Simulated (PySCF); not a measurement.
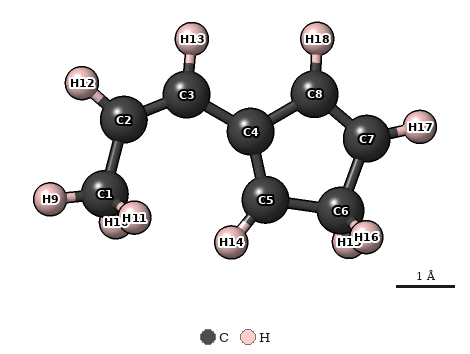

*The input geometry (ball-and-stick view, seen at a tilt; atoms are numbered from 1 in the order of the input).*

## Excited-state calculation of C$_{8}$H$_{10}$

- system: C$_{8}$H$_{10}$
- method: TDDFT B97-2/def2-SVPD, vertical, gas phase, core orbitals frozen in the response (PySCF 2.14.0)

The run did not end well. The geometry comes from this level: GFN2-xTB, altered.

**Input**
```
{"job": {"kind": "uv", "xc": "B97-2", "basis": "def2-SVPD", "nstates": 6, "ntriplets": 5, "tda": false, "scf": {"max_cycle": 3}}, "charge": 0, "multiplicity": 1}
C      2.283804    -0.374101    -0.585513
C      1.917036     0.740416     0.069219
C      0.804499     1.034530     0.412618
C     -0.304742     0.372334     0.246711
C     -0.536536    -0.701243    -0.278469
C     -1.849586    -0.975101    -0.204696
C     -2.340759     0.095370     0.440424
C     -1.444227     0.855908     0.690364
H      3.246664    -0.374072    -0.757642
H      2.062087    -1.170824    -0.057999
H      1.813455    -0.441001    -1.443632
H      2.637334     1.360711     0.281249
H      0.686865     1.880372     0.883876
H      0.083263    -1.310485    -0.697084
H     -2.020866    -1.810569     0.285685
H     -2.251377    -1.081134    -1.096467
H     -3.279031     0.198495     0.651835
H     -1.515765     1.706079     1.149028
```

The first line tells a small driver script what to run in PySCF; the rest is the geometry in Å.

Hardware: 1 CPU thread, shared host.

Launched with:
```bash
OMP_NUM_THREADS=1 python <driver script> task.json out
```

**Output**
```
final grid: 143384 points
cycle   1  E = -310.0411312389  dE =  3.601e+00  |g| = 7.348e-01  |ddm| = 6.696e+01
cycle   2  E = -310.0085104197  dE =  3.262e-02  |g| = 8.305e-01  |ddm| = 2.384e+01
cycle   3  E = -310.1833187010  dE = -1.748e-01  |g| = 9.820e-02  |ddm| = 9.990e+00
SCF not converged, last energy = -310.1833187010
```

**What the run reported**

| quantity | value |
| --- | --- |
| outcome | not converged |
| total energy | −310.183319 hartree |
| HOMO | −5.91 eV |
| LUMO | −0.22 eV |
| dipole moment | 0.98 D |
| wall time | 8.9 s |
| peak memory | 0.86 GiB |

Some settings of this run were drawn to be unusual or wrong. The run did not converge. At least one of its steps failed, so the values that rest on that step are not results.

Hardware: one thread of Arm Neoverse V2. The machine was shared with other jobs.
